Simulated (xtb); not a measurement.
# C$_{4}$H$_{12}$Ge: frequency calculation (part 1 of 2)

- system: C$_{4}$H$_{12}$Ge, SMILES [CH3][Ge]([CH3])([CH3])[CH3]
- method: GFN2-xTB (xtb 6.7.1 later snapshot)

The geometry was optimised with GFN2-xTB.

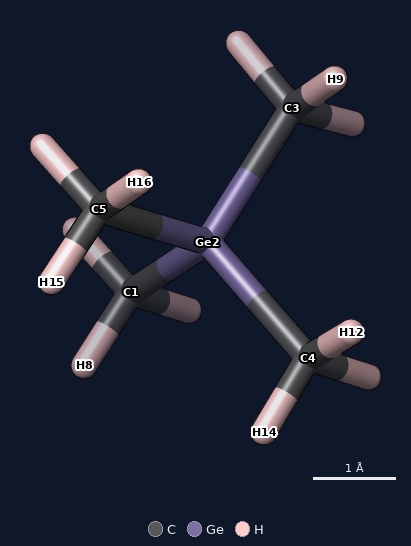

The structure as given in the input (stick view, seen at a tilt; atoms are numbered from 1 in the order of the input). Sticks mark near contacts. Bond lengths as drawn: C–Ge 1.99 Å and C–H 1.09 Å.

Input (mol.coord):
```
$coord
     -0.704773358179      1.377742625681     -3.421538121247  c
      0.000151178090      0.000056691784      0.000018897261  ge
      3.642749461396      0.438397563652      0.800695856265  c
     -0.867592161077     -3.652670523550      0.082713312475  c
     -2.070270558573      1.836568128740      2.538147849769  c
     -0.246023444165      3.376090207950     -3.511999310833  h
      0.408048562090      0.403796678310     -4.844539687613  h
     -2.687681878010      1.157192689676     -3.902700187100  h
      4.073418045198     -0.298463344123      2.667121657774  h
      4.164805200585      2.422817864383      0.763335970781  h
      4.813756049043     -0.554067699740     -0.561569912455  h
     -0.495920826886     -4.449095598774      1.937366120228  h
      0.240826697322     -4.697556789640     -1.292686052812  h
     -2.853297475572     -3.941439572654     -0.348087552156  h
     -4.072057442389      1.622859001306      2.139113281293  h
     -1.716986259574      1.116865934176      4.427363748341  h
     -1.629132892040      3.840887245563      2.527263027291  h
$end
```

File input.inp:
```
$hess
   step=0.1
$end
```

Launched with:
```bash
xtb mol.coord --hess --input input.inp --gfn 2 | tee out.txt
```

The program's output:
```
* xtb version 6.7.1
   ID    Z sym.   atoms
    1    6 c      1, 3-5
    2   32 ge     2
    3    1 h      6-17

           -------------------------------------------------
          |                Calculation Setup                |
           -------------------------------------------------

          program call               : xtb mol.coord --hess --input input.inp --gfn 2
          coordinate file            : mol.coord
          omp threads                :                     1

           -------------------------------------------------
          |                 G F N 2 - x T B                 |
           -------------------------------------------------

      * Hamiltonian:
        H0-scaling (s, p, d)           1.850000    2.230000    2.230000
        zeta-weighting                 0.500000
      * Dispersion:
        s8                             2.700000
        a1                             0.520000
        a2                             5.000000
        s9                             5.000000
      * Repulsion:
        kExp                           1.500000    1.000000
        rExp                           1.000000
      * Coulomb:
        alpha                          2.000000
        third order                    shell-resolved
        anisotropic                    true
        a3                             3.000000
        a5                             4.000000
        cn-shift                       1.200000
        cn-exp                         4.000000
        max-rad                        5.000000

          ...................................................
          :                      SETUP                      :
          :.................................................:
          :  # basis functions                  38          :
          :  # atomic orbitals                  37          :
          :  # shells                           23          :
          :  # electrons                        32          :
          :  max. iterations                   250          :
          :  Hamiltonian                  GFN2-xTB          :
          :  restarted?                      false          :
          :  GBSA solvation                  false          :
          :  PC potential                    false          :
          :  electronic temp.          300.0000000     K    :
          :  accuracy                    1.0000000          :
          :  -> integral cutoff          0.2500000E+02      :
          :  -> integral neglect         0.1000000E-07      :
          :  -> SCF convergence          0.1000000E-05 Eh   :
          :  -> wf. convergence          0.1000000E-03 e    :
          :  Broyden damping             0.4000000          :
          :  net charge                          0          :
          :  unpaired electrons                  0          :
          ...................................................

 iter      E             dE          RMSdq      gap      omega  full diag
   1    -16.5901156 -0.165901E+02  0.330E+00    8.85       0.0  T
   2    -16.3718727  0.218243E+00  0.330E+00    9.11       1.0  T
   3    -16.7910553 -0.419183E+00  0.124E+00    8.69       1.0  T
   4    -16.8099194 -0.188641E-01  0.577E-01    8.68       1.0  T
   5    -16.8159116 -0.599219E-02  0.966E-02    8.65       1.0  T
   6    -16.8159385 -0.269431E-04  0.438E-02    8.65       1.0  T
   7    -16.8159636 -0.250277E-04  0.539E-03    8.64       4.5  T
   8    -16.8159640 -0.410082E-06  0.398E-04    8.64      60.9  T
   9    -16.8159640 -0.165776E-08  0.110E-04    8.64     219.8  T

   *** convergence criteria satisfied after 9 iterations ***

         #    Occupation            Energy/Eh            Energy/eV
      -------------------------------------------------------------
         1        2.0000           -0.6258510             -17.0303
       ...           ...                  ...                  ...
        10        2.0000           -0.4615478             -12.5594
        11        2.0000           -0.4566119             -12.4250
        12        2.0000           -0.4566101             -12.4250
        13        2.0000           -0.4566056             -12.4249
        14        2.0000           -0.3983154             -10.8387
        15        2.0000           -0.3982987             -10.8383
        16        2.0000           -0.3982974             -10.8382 (HOMO)
        17                         -0.0807175              -2.1964 (LUMO)
        18                         -0.0153125              -0.4167
        19                         -0.0152963              -0.4162
        20                         -0.0151729              -0.4129
        21                          0.1717564               4.6737
       ...                                ...                  ...
        37                          1.0476950              28.5092
      -------------------------------------------------------------
                  HL-Gap            0.3175799 Eh            8.6418 eV
             Fermi-level           -0.2395074 Eh           -6.5173 eV

 SCC (total)                   0 d,  0 h,  0 min,  0.007 sec
 SCC setup                      ...        0 min,  0.000 sec (  1.182%)
 Dispersion                     ...        0 min,  0.000 sec (  0.927%)
 classical contributions        ...        0 min,  0.000 sec (  0.218%)
 integral evaluation            ...        0 min,  0.001 sec ( 13.662%)
 iterations                     ...        0 min,  0.003 sec ( 50.384%)
 molecular gradient             ...        0 min,  0.002 sec ( 31.663%)
 printout                       ...        0 min,  0.000 sec (  1.766%)

         :::::::::::::::::::::::::::::::::::::::::::::::::::::
         ::                     SUMMARY                     ::
         :::::::::::::::::::::::::::::::::::::::::::::::::::::
         :: total energy             -16.582884821031 Eh    ::
         :: gradient norm              0.000045310776 Eh/a0 ::
         :: HOMO-LUMO gap              8.641788494706 eV    ::
         ::.................................................::
         :: SCC energy               -16.815899201259 Eh    ::
         :: -> isotropic ES            0.004218444579 Eh    ::
         :: -> anisotropic ES          0.005833262427 Eh    ::
         :: -> anisotropic XC          0.010050318491 Eh    ::
         :: -> dispersion             -0.009530044038 Eh    ::
         :: repulsion energy           0.233014380229 Eh    ::
         :: add. restraining           0.000000000000 Eh    ::
         :: total charge              -0.000000000000 e     ::
         :::::::::::::::::::::::::::::::::::::::::::::::::::::

           -------------------------------------------------
          |                Numerical Hessian                |
           -------------------------------------------------
step length          :   0.10000
SCC accuracy         :   0.30000
Hessian scale factor :   1.00000
frozen atoms in %    :   0.00000    0
RMS gradient         :   0.00005
estimated CPU  time      0.01 min

writing file <hessian>, containing the non-mass-weighted Hessian matrix in atomic units (Eₕ/Bohr²).

 projected vibrational frequencies (cm⁻¹)
eigval :       -0.00    -0.00    -0.00     0.00     0.00     0.00
eigval :      -23.11    58.26    79.88   118.39   150.00   150.68
eigval :      161.62   164.56   165.59   520.58   583.13   584.44
eigval :      584.91   703.40   704.26   707.67   796.33   797.11
eigval :      797.56   803.24   805.10  1320.43  1321.15  1323.30
eigval :     1328.76  1459.93  1464.18  1465.25  1466.26  1468.14
eigval :     1474.02  1474.71  1475.81  3023.47  3023.80  3027.61
eigval :     3037.94  3039.58  3042.85  3045.32  3047.37  3048.10
eigval :     3048.57  3050.73  3052.97
           -------------------------------------------------
          |                Property Printout                |
           -------------------------------------------------

    * Orbital Energies and Occupations

         #    Occupation            Energy/Eh            Energy/eV
      -------------------------------------------------------------
         1        2.0000           -0.6258504             -17.0303
       ...           ...                  ...                  ...
         4        2.0000           -0.5681209             -15.4594
         5        2.0000           -0.5456468             -14.8478
         6        2.0000           -0.4683638             -12.7448
         7        2.0000           -0.4683555             -12.7446
         8        2.0000           -0.4683524             -12.7445
         9        2.0000           -0.4615627             -12.5598
        10        2.0000           -0.4615480             -12.5594
        11        2.0000           -0.4566121             -12.4250
        12        2.0000           -0.4566103             -12.4250
        13        2.0000           -0.4566059             -12.4249
        14        2.0000           -0.3983154             -10.8387
        15        2.0000           -0.3982988             -10.8383
        16        2.0000           -0.3982975             -10.8382 (HOMO)
        17                         -0.0807175              -2.1964 (LUMO)
        18                         -0.0153121              -0.4167
        19                         -0.0152960              -0.4162
        20                         -0.0151726              -0.4129
        21                          0.1717561               4.6737
        22                          0.1717608               4.6738
        23                          0.1717743               4.6742
        24                          0.1901670               5.1747
        25                          0.2024969               5.5102
        26                          0.2025257               5.5110
        27                          0.2025324               5.5112
       ...                                ...                  ...
        37                          1.0476955              28.5092
      -------------------------------------------------------------
                  HL-Gap            0.3175799 Eh            8.6418 eV
             Fermi-level           -0.2395075 Eh           -6.5173 eV

     #   Z          covCN         q      C6AA      α(0)
     1   6          3.659    -0.154    23.802     7.001
     2  32          3.535     0.156   170.188    23.501
     3   6          3.659    -0.154    23.802     7.001
     4   6          3.659    -0.154    23.802     7.001
     5   6          3.659    -0.154    23.802     7.001
     6   1          0.925     0.038     2.472     2.459
     7   1          0.925     0.038     2.472     2.459
     8   1          0.925     0.038     2.472     2.459
     9   1          0.925     0.038     2.472     2.459
    10   1          0.925     0.038     2.472     2.459
    11   1          0.925     0.038     2.472     2.459
    12   1          0.925     0.038     2.472     2.459
    13   1          0.925     0.038     2.472     2.459
    14   1          0.925     0.038     2.472     2.459
    15   1          0.925     0.038     2.472     2.459
    16   1          0.925     0.038     2.472     2.459
    17   1          0.925     0.038     2.472     2.459

 Mol. C6AA /au·bohr⁶  :       2623.037660
 Mol. C8AA /au·bohr⁸  :      86564.433822
 Mol. α(0) /au        :         81.010357

Wiberg/Mayer (AO) data.
largest (>0.10) Wiberg bond orders for each atom

 ---------------------------------------------------------------------------
     #   Z sym  total        # sym  WBO       # sym  WBO       # sym  WBO
```

The xtb run behind this (17 atoms in its input) needed 0.67 s on one thread of Arm Neoverse V1. The host was shared with other jobs.
